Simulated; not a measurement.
## GaN (honeycomb multilayer): band gap by G0W0 on PBE

How far does one-shot GW move the PBE gap of GaN (honeycomb multilayer)?

Calculated with an electronic-structure code; PBE, then G0W0 on it, plane waves, PAW.

### 1. The structure

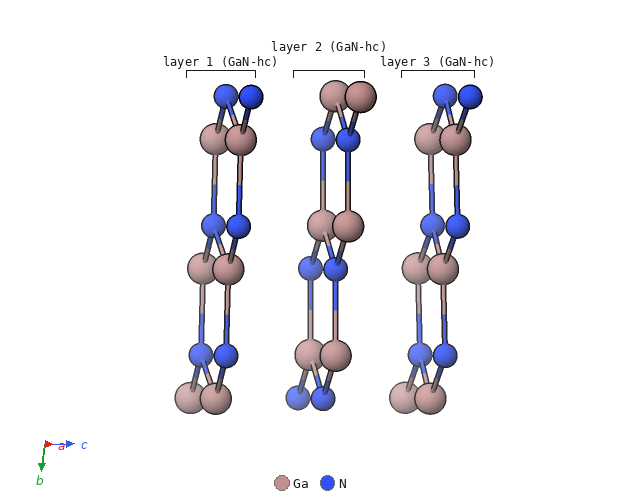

The starting structure, seen from the side, with the c axis across the page (gallium pink, nitrogen blue). 2×3×1 cells are drawn.

The cell holds 6 atoms: 3 Ga and 3 N. Its edges and angles: a = 3.278 Å, b = 3.278 Å, c = 32.900 Å, α = 90.0°, β = 90.0°, γ = 120.0°. Regions: layer 1 (GaN-hc), 2 atoms (1 Ga and 1 N); layer 2 (GaN-hc), 2 atoms (1 Ga and 1 N); layer 3 (GaN-hc), 2 atoms (1 Ga and 1 N). Vacuum lies along c.

The structure was relaxed with PBE-D3(BJ). The runs that relaxed it are not among those shown. The Coulomb interaction is cut off across the vacuum.

### 2. The PBE band structure

Levels along a band path, at the cheap level, show where the edges lie and whether the meshes to come will hold them.

This step: DFT, PBE, plane waves, PAW; PAW set soft_1.

input.yaml reads:

```yaml
crystal:
  lattice:
    - [3.2778388003, 0.0, 0.0]
    - [-1.6389194002, 2.8386916706, 0.0]
    - [0.0, 0.0, 32.9]
  atoms:
    - { symbol: Ga, position: [0.3333333333, 0.6666666667, 0.4276358944] }
    - { symbol: "N", position: [0.6666666667, 0.3333333333, 0.4261069584] }
    - { symbol: Ga, position: [0.6666666667, 0.3333333333, 0.5] }
    - { symbol: "N", position: [0.3333333333, 0.6666666667, 0.5] }
    - { symbol: Ga, position: [0.3333333333, 0.6666666667, 0.5723641056] }
    - { symbol: "N", position: [0.6666666667, 0.3333333333, 0.5738930416] }
  periodic: [true, true, false]
kpoints:
  mp_grid: { grid: [6, 6, 1] }
  band_path:
    path:
      - [0, 0, 0]
      - [0.5, 0, 0]
      - [0.3333333333333, 0.3333333333333, 0]
      - [0, 0, 0]
    npoints: 10
hamiltonian:
  xc: pbe
  pseudopotentials: { kind: paw, paw: { folder: soft_1 } }
scf:
  occupations: { method: fermi_dirac, width: 0.02 }
  n_extra_bands: 6
output:
  eigenvalues: true
  write_density: true
  write_potential: true
  elf: true
  volumetric_format: npy
```

The run is started by

```bash
$ dft run input.yaml --threads 4 --pin off --max-ram 17510MiB --backend cpu --events-out ev --progress --plain --runs-dir out
```

Numbers of over 12 decimals in the logs are rounded to 6 here.

What it wrote:

```text
scf.n_extra_bands = 6 over 27 filled bands (N_el = 54.0): the run solves 33 bands
Engine: dft, aarch64-unknown-linux-gnu
Pseudopotentials: kind: paw
Pseudopotential: Ga, paw, valence charge 13, recommended cutoff 420 eV (normal), soft_1/Ga.paw
Pseudopotential: N, paw, valence charge 5, recommended cutoff 420 eV (normal), soft_1/N.paw
Functional definition: PBE
  parameter kappa = 0.804
  parameter beta = 0.066725
  exchange = pbe_x(kappa = kappa, mu = beta*pi^2/3)
  correlation = pbe_c(beta = beta)
Crystal: 6 atoms, lattice volume = 306.127 Å³
Basis set: ecut = 420 eV, 6085 PW (Γ)
Bands: 33, of which v1, the nominal top of the filled ones, is band 27 counted from 1 (26 counted from 0)
Symmetry: 12 space group operations
Space group: P-6m2 (ITA 187), of the structure as read, at distance tolerance 6.7e-5 Å
k-points: 7 of 36 (time reversal used)
Non-local potential: Ga, projectors of the file, l = 0: 2, l = 1: 2, l = 2: 3, l = 3: 1
Non-local potential: N, projectors of the file, l = 0: 2, l = 1: 2, l = 2: 1
PAW form: soft (Blöchl's): semilocal exchange-correlation on the pseudo side does not see the compensation charge
PAW one-centre angular grid: Ga, 590 points (default); XC on 64 Gauss nodes
PAW one-centre angular grid: N, 110 points (default); XC on 64 Gauss nodes
Initial density: superposition of atomic densities (neutral atoms: chi_scale 0, normalization atom)
Initial wavefunctions: pseudopotential atomic-orbital guess
Functional: x = pbe(κ = 0.804, μ = 0.219515), c = pbe(β = 0.066725)
SCF iter   1: F=—  HF=-12508.826839 eV  |F-HF|=—  |Δ(HF+E_count)|=         —  Δρ=8.07e-2  dr2=2.39e1  ethr=3.10e-3  ⟨swp⟩=11.9  Hψ=1488  notcnv=0
preconditioner: auto → Resta (q_TF=auto, 2.043 Å⁻¹)  ε∞=2.0  [insulator: Δε(μ)=3.663 eV  Ē_g=15.588 eV  σ=0.020 eV  W_gap=1.00  n_scr=20 (ndim 8)  ℏωp=15.6 eV  f_vac=0.725  D(μ)=0.00/eV (n_scr^D=0)  ε∞_Penn≈2.0  vacuum switching on, ρ_ref=1.8e-2 e/Å³]
SCF iter   2: F=—  HF=-12502.537295 eV  |F-HF|=—  |Δ(HF+E_count)|=    6.29e0  Δρ=3.53e-2  dr2=1.96e0  ethr=3.10e-3  ⟨swp⟩=4.4  Hψ=646  notcnv=0  defer=9
SCF iter   3: F=—  HF=-12502.097224 eV  |F-HF|=—  |Δ(HF+E_count)|=   4.40e-1  Δρ=1.30e-2  dr2=2.77e-1  ethr=3.10e-3  ⟨swp⟩=4.0  Hψ=593  notcnv=0  defer=9
SCF iter   4: F=—  HF=-12502.121436 eV  |F-HF|=—  |Δ(HF+E_count)|=   2.42e-2  Δρ=5.79e-3  dr2=7.19e-2  ethr=5.13e-4  ⟨swp⟩=4.1  Hψ=597  notcnv=0  defer=9
SCF iter   5: F=—  HF=-12502.087056 eV  |F-HF|=—  |Δ(HF+E_count)|=   3.44e-2  Δρ=1.01e-3  dr2=3.81e-3  ethr=1.33e-4  ⟨swp⟩=3.1  Hψ=526  notcnv=0  defer=9
SCF iter   6: F=—  HF=-12502.086238 eV  |F-HF|=—  |Δ(HF+E_count)|=   8.18e-4  Δρ=5.11e-4  dr2=5.92e-4  ethr=7.06e-6  ⟨swp⟩=3.0  Hψ=570  notcnv=0  defer=9
SCF iter   7: F=—  HF=-12502.086421 eV  |F-HF|=—  |Δ(HF+E_count)|=   1.83e-4  Δρ=1.31e-4  dr2=1.10e-4  ethr=1.10e-6  ⟨swp⟩=2.9  Hψ=458  notcnv=0  defer=9
SCF iter   8: F=—  HF=-12502.086446 eV  |F-HF|=—  |Δ(HF+E_count)|=   2.55e-5  Δρ=8.03e-5  dr2=1.97e-5  ethr=2.04e-7  ⟨swp⟩=3.3  Hψ=511  notcnv=0  defer=9
SCF iter   9: F=—  HF=-12502.086378 eV  |F-HF|=—  |Δ(HF+E_count)|=   6.82e-5  Δρ=2.37e-5  dr2=1.99e-6  ethr=3.65e-8  ⟨swp⟩=3.1  Hψ=496  notcnv=0  defer=9
SCF iter  10: F=—  HF=-12502.086378 eV  |F-HF|=—  |Δ(HF+E_count)|=   4.04e-7  Δρ=8.65e-6  dr2=2.01e-7  ethr=3.69e-9  ⟨swp⟩=2.7  Hψ=478  notcnv=0  defer=9
SCF iter  11: F=-12502.086378 eV  HF=-12502.086378 eV  |F-HF|=4.75e-9  |Δ(HF+E_count)|=   1.56e-7  Δρ=1.96e-6  dr2=1.11e-8  ethr=1.85e-10  ⟨swp⟩=17.3  Hψ=1366  notcnv=0
SCF 1 converged in 11 iterations: F = -12502.086378 eV  dr2 = 1.11e-8
  greatest PAW one-centre occupation: 0.996 electrons in one spin orbital (limit 2), on the Ga atom at site 2 (counted from 0), in its partial waves of l = 2
NSCF: frozen V_eff on 31 k-points
WARN: The output density's exchange-correlation potential varies sharply where the density is thin. Do not read a vacuum level from v_tot or v_xc, or from such a field of the output density. On a cell that repeats whose density bears no net charge and no dipole along the vacuum's axis use v_es (v_loc + v_h of the components); under efield.dipole_correction with no amplitude use v_es + v_field, which holds any externa [...]
SCF converged after 11 iterations
Free energy (F): -12502.086378 eV
Harris-Foulkes:  -12502.086378 eV  (|F-HF|=4.75e-9)
Internal energy: -12502.086378 eV  (E = F + TS)
E sigma→0 (E₀):  -12502.086378 eV
Fermi energy:    -4.288025 eV
--- Per-component energies (eV) ---
  E_band       = -823.812777
  E_kinetic    = 719.214682
  E_local      = -172409.580701  (includes V_loc(G=0)·N_el)
  E_nonlocal   = -164.985674
  E_hartree    = 86363.587921
  E_xc         = -365.353916
  E_vxc        = -390.501017  (∫ρ·V_xc dr)
  E_paw        = -6372.046652  (= ΣΔE_a)
  E_vpaw       = -1305.142209  (= ΣTr[D̂ρ^β])
  E_aug_tail   = 0.002067  (compensation charges beyond the density's cutoff)
  E_ewald      = 79727.075894
  E_smearing   = -0.000000  (= −TS)
  E_closure    = -0.000000  (closes the sum)
  Σ components = -12502.086378   (vs F -12502.086378, Δ=0.00e0)
--- Band table (eV; the first three rows and the last of 7) ---
  k-point 0: bands = [... 23 lower, -5.9258, -5.9258, -5.6830, -5.6830, -3.3497, -2.0817, -1.8739 (-1.8739°), -0.3785 (-0.3866°), ... 2 higher]
  k-point 1: bands = [... 23 lower, -6.8019, -6.4008, -6.0645, -5.3360, -1.9416, -1.4191 (-1.4191°), -0.6801 (-0.6801°), 0.0790 (0.0742°), ... 2 higher]
  k-point 2: bands = [... 23 lower, -7.2204, -6.7776, -6.2454, -5.4157, -0.9350, -0.7084, -0.4763, 0.7150 (0.7150°), ... 2 higher]
  k-point 6: bands = [... 23 lower, -8.8638, -6.6031, -6.4638, -5.3248, 0.1149, 0.8729, 1.9863, 2.0098, ... 2 higher]
  ° read free of the cell's end (the report's vacuum.weakly_bound_levels)
```

Wall time 5.2 s (4 threads of Arm Neoverse V2, shared host); peak memory 0.61 GiB.

This step gave:

```
filled bands                    : 27
gap                             : 1.898 eV
valence top at                  : k = (0.133, 0.133, 0.000)
conduction bottom at            : Γ
least direct gap                : 2.333 eV
cell height                     : 32.9 Å
thickness between outer atoms   : 4.862 Å
ionisation potential (top face) : 5.248 eV
electron affinity (top face)    : 3.350 eV
```

The gap is indirect, with the least direct gap 0.44 eV higher.

The electronic bands at the labelled points (eV, zero at the top of the highest nominally filled band):

```
point  band 24  band 25  band 26  band 27  band 28  band 29  band 30  band 31
    Γ    -0.68    -0.68    -0.44    -0.44     1.90     3.17     3.37     4.87
    M    -2.34    -1.86    -0.64    -0.53     4.24     4.27     5.16     5.60
    K    -3.62    -1.36    -1.22    -0.08     5.36     6.12     7.23     7.26
    Γ    -0.68    -0.68    -0.44    -0.44     1.90     3.17     3.37     4.87
```

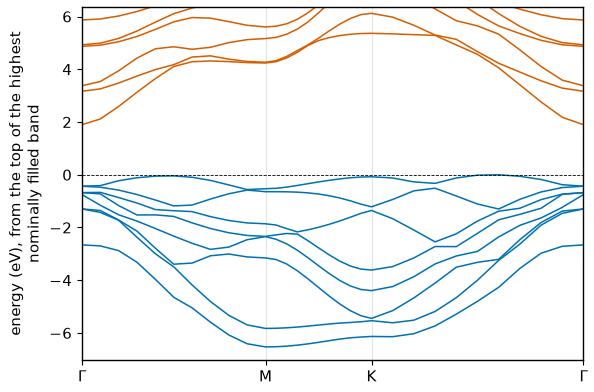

Electronic bands along the path; lines of filled and empty bands in two colours.

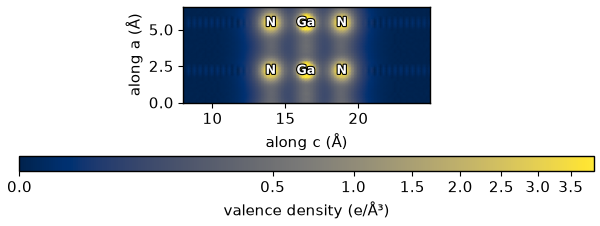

Valence density in the ca plane at fractional y = 0.333, with atoms of N and Ga within 0.2 Å of it. It is the smooth field of the valence electrons, not physical close to the nuclei. The colour scale is stretched toward low values. The far vacuum is left out of the map.

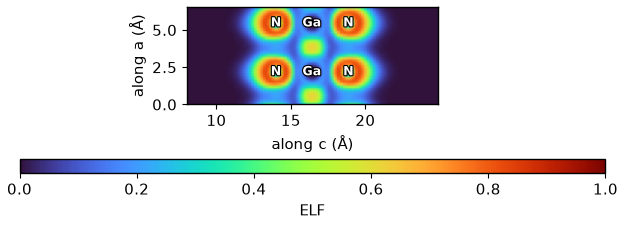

ELF in the ca plane at fractional y = 0.333, with atoms of N and Ga within 0.2 Å of it. It is the smooth field of the valence electrons, not physical close to the nuclei. The far vacuum is left out of the map.

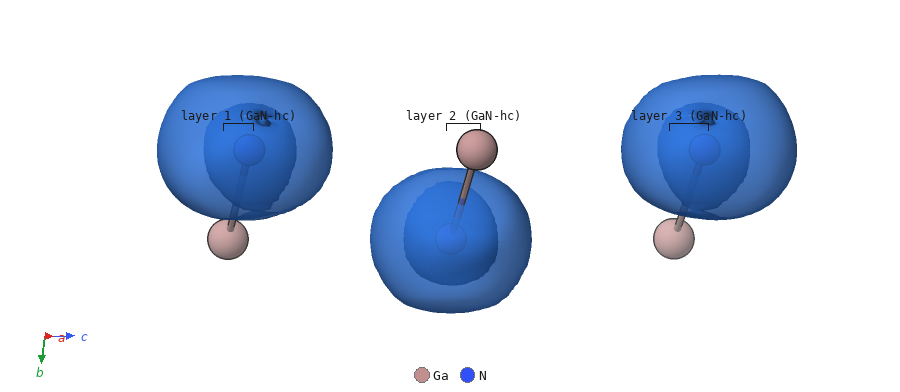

Surface of ELF = 0.76.

### 3. One-shot GW

G0W0 replaces the xc potential by the self-energy, built once from these orbitals. Only a window of levels is corrected, while the sums run over the empty bands that the input names. This step takes PAW set soft_1 files.

This step: G0W0 on PBE, plane waves, PAW; PAW set soft_1.

input.yaml, the sections that differ from step 2:

```yaml
kpoints:
  mp_grid: { grid: [6, 6, 1] }
scf:
  occupations: { method: fixed }
  convergence: { dr2_threshold: 1.0e-10 }
gw:
  n_empty_bands: 364
  ecut_chi: 65.0
  qp_bands: [v2, c2]
  qp_kpoints: band_edges
  screening: { model: contour_deformation }
# crystal, hamiltonian: as in step 2
# output: removed
```

What it wrote:

```text
[...]
Crystal: 6 atoms, lattice volume = 306.127 Å³
Basis set: ecut = 420 eV, 6085 PW (Γ)
Bands: 33, of which v1, the nominal top of the filled ones, is band 27 counted from 1 (26 counted from 0)
Symmetry: 12 space group operations
[...]
k-points: 7 of 36 (time reversal used)
[...]
SCF iter   1: F=—  HF=-12508.825931 eV  |F-HF|=—  |Δ(HF+E_count)|=         —  Δρ=8.08e-2  dr2=2.40e1  ethr=3.10e-3  ⟨swp⟩=6.9  Hψ=1184  notcnv=0  defer=22
[...]
SCF iter  14: F=-12502.086378 eV  HF=-12502.086378 eV  |F-HF|=2.78e-10  |Δ(HF+E_count)|=  4.38e-10  Δρ=1.42e-7  dr2=6.24e-11  ethr=1.00e-12  ⟨swp⟩=3.1  Hψ=626  notcnv=0
SCF 1 converged in 14 iterations: F = -12502.086378 eV  dr2 = 6.24e-11
[...]
NSCF: frozen V_eff on 7 k-points
G₀W₀ screening: q 1/7
[... further progress lines ...]
SCF converged after 14 iterations
Free energy (F): -12502.086378 eV
[...]
Internal energy: -12502.086378 eV  (E = F + TS)
E sigma→0 (E₀):  -12502.086378 eV
Fermi energy:    -5.262918 eV
[...]
--- Band table (eV; the first three rows and the last of 7) ---
  k-point 0: bands = [... 23 lower, -5.9257, -5.9257, -5.6830, -5.6830, -3.3497, -2.0816, -1.8739 (-1.8739°), -0.3785 (-0.3866°), ... 2 higher]
  k-point 1: bands = [... 23 lower, -6.8019, -6.4007, -6.0645, -5.3360, -1.9415, -1.4191 (-1.4190°), -0.6801 (-0.6801°), 0.0790 (0.0742°), ... 2 higher]
  k-point 2: bands = [... 23 lower, -7.2203, -6.7776, -6.2454, -5.4157, -0.9350, -0.7084, -0.4763, 0.7150 (0.7150°), ... 2 higher]
  k-point 6: bands = [... 23 lower, -8.8637, -6.6030, -6.4637, -5.3247, 0.1149, 0.8730, 1.9863, 2.0098, ... 2 higher]
  ° read free of the cell's end (the report's vacuum.weakly_bound_levels)
--- G₀W₀: contour deformation, 6 samples at zero and on the imaginary axis and 2 off it, 36 q-points, 364 empty bands' worth ---
  eigenvalues of the whole cell's RPA ε∞ on this k-mesh (on a slab, of 1 + 4πα/V) = 1.1976, 2.3459, 2.3459; static W/v taken at q = 0 is 0.584884
  gw.qp_kpoints: band_edges: 7 of 7 stored k-points solved, in 1 pass; an edge of the gap read off the rows below is read off those points alone
    ik  band        ε_KS         Σx   Σc(E_QP)       V_xc       Z   E_QP_lin       E_QP  E_QP is
     0    26     -5.6830   -24.1107     3.1352   -20.4250  0.7627    -6.2393    -6.2335  root
     0    27     -5.6830   -24.1107     3.1352   -20.4250  0.7627    -6.2393    -6.2335  root
     0    28     -3.3497   -10.5301    -3.0489   -14.4766  0.8030    -2.4376    -2.4522  root
     0    29     -2.0816   -10.8037    -2.8599   -14.7874  0.7864    -0.9298    -0.9578  root
     1    26     -6.0645   -23.5299     3.2058   -19.7584  0.7606    -6.6365    -6.6301  root
     1    27     -5.3360   -21.1758     3.0975   -17.6101  0.7549    -5.8086    -5.8042  root
     1    28     -1.9415   -10.3457    -3.0367   -14.3647  0.7955    -0.9392    -0.9592  root
     1    29     -1.4191    -8.7027    -2.9870   -12.6765  0.7978    -0.4075    -0.4322  root
     2    26     -6.2454   -20.5653     3.3078   -16.5686  0.7457    -6.9463    -6.9341  root
     2    27     -5.4157   -21.5761     3.2666   -17.8152  0.7509    -5.9151    -5.9099  root
     2    28     -0.9350    -7.7320    -3.5106   -12.1069  0.7999    -0.0537    -0.0707  root
     2    29     -0.7084    -9.1127    -3.7683   -13.9087  0.7943     0.3441     0.3193  root
     3    26     -5.8912   -21.3586     3.3415   -17.4124  0.7479    -6.5043    -6.4958  root
     3    27     -5.7791   -21.2126     3.2775   -17.3179  0.7475    -6.4051    -6.3964  root
     3    28     -1.0109    -8.2005    -3.6764   -12.7045  0.8018    -0.1691    -0.1834  root
     3    29     -0.9816    -8.9507    -3.7151   -13.5679  0.8017    -0.0629    -0.0797  root
     4    26     -6.3587   -20.4890     3.3141   -16.4783  0.7462    -7.0683    -7.0553  root
     4    27     -5.2629   -21.6554     3.2322   -17.9687  0.7520    -5.7216    -5.7174  root
     4    28     -0.6821    -6.8960    -3.2203   -10.9668  0.7999     0.1834     0.1683  root
     4    29     -0.5793    -8.3280    -3.2754   -12.5903  0.7926     0.4332     0.4076  root
     5    26     -5.7493   -21.5510     3.3260   -17.6703  0.7487    -6.3109    -6.3041  root
     5    27     -5.6516   -21.3485     3.2829   -17.4765  0.7484    -6.2484    -6.2406  root
     5    28     -0.1055    -7.0599    -3.6490   -11.5349  0.7950     0.7368     0.7205  root
     5    29     -0.1011    -7.5971    -3.6890   -12.1692  0.7925     0.8016     0.7820  root
     6    26     -6.4637   -20.8003     3.5022   -16.5971  0.7363    -7.1800    -7.1648  root
     6    27     -5.3247   -21.8515     3.2943   -18.0299  0.7487    -5.8579    -5.8520  root
     6    28      0.1149    -6.4006    -3.8576   -11.0637  0.7956     0.9361     0.9203  root
     6    29      0.8730    -7.5584    -3.9542   -12.5251  0.7687     1.9158     1.8855  root
```

Wall time 2.4 min (4 threads); peak memory 3.4 GiB.

This step gave:

| Item | Value |
| --- | --- |
| bands summed | 391 |
| plane waves in the screening matrix | 367 |
| q-points in the mesh | 36 |
| G0W0 gap on the mesh | 3.265 eV |
| k of the valence top | 0.1667, 0.1667, 0 |
| k of the conduction bottom | 0, 0, 0 |
| starting gap on the mesh | 1.913 eV |
| Z at the valence top | 0.7520 |
| Z at the conduction bottom | 0.8030 |
| least direct G0W0 gap on the computed points | 3.781 eV |

The gap on the mesh goes from 1.91 eV to 3.27 eV, a correction of +1.35 eV. Between the two edge states, bare exchange in place of the xc potential would open the gap by 7.63 eV, and correlation takes back 6.28 eV.

Limits: finite bands, cutoff and mesh; coarse mesh for a sheet; no spin-orbit coupling. v1 is the top filled band, c1 the lowest empty one. Levels before and after the correction, in eV, zero at the valence-band top of each column:

```csv
,conduction bottom,valence top
Kohn-Sham,1.91,0.00
G0W0,3.27,0.00
```

```
                        level  occupation  energy (eV)
Kohn-Sham             Γ v2-v1           2       -0.420
Kohn-Sham                Γ c1           0        1.913
Kohn-Sham                Γ c2           0        3.181
Kohn-Sham  (0.167 0.167 0) v2           2       -1.096
Kohn-Sham  (0.167 0.167 0) v1           2        0.000
Kohn-Sham  (0.167 0.167 0) c1           0        4.581
Kohn-Sham  (0.167 0.167 0) c2           0        4.684
     G0W0             Γ v2-v1           2       -0.516
     G0W0                Γ c1           0        3.265
     G0W0                Γ c2           0        4.760
     G0W0  (0.167 0.167 0) v2           2       -1.338
     G0W0  (0.167 0.167 0) v1           2        0.000
     G0W0  (0.167 0.167 0) c1           0        5.886
     G0W0  (0.167 0.167 0) c2           0        6.125
```

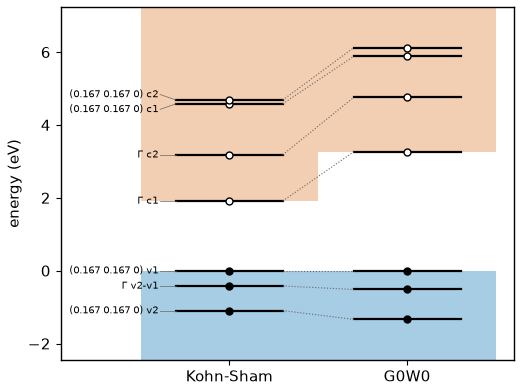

Levels before and after the correction. Shaded: valence and conduction bands. Filled marks are occupied levels, open marks empty ones.

[end of part 1 of 2]

[Paths, hosts, dates, memory and timing lines, banners, echoed tables and standing remarks are left out of the program output.]

[Logs are printed without paths, hosts, clocks, repeated set-up lines and the standing remarks that a program may print on its own settings, such as how far it seeks lower states.]

[Runs of the session that timed out or met a known fault of the program may be left out.]

[Cells called generated may have been cut or substituted from an entry of the Crystallography Open Database or the Materials Project.]

[Hosts, paths, dates, database ids (printed as entryN), source tags and the programs' standing remarks are cut or masked in the printed files.]
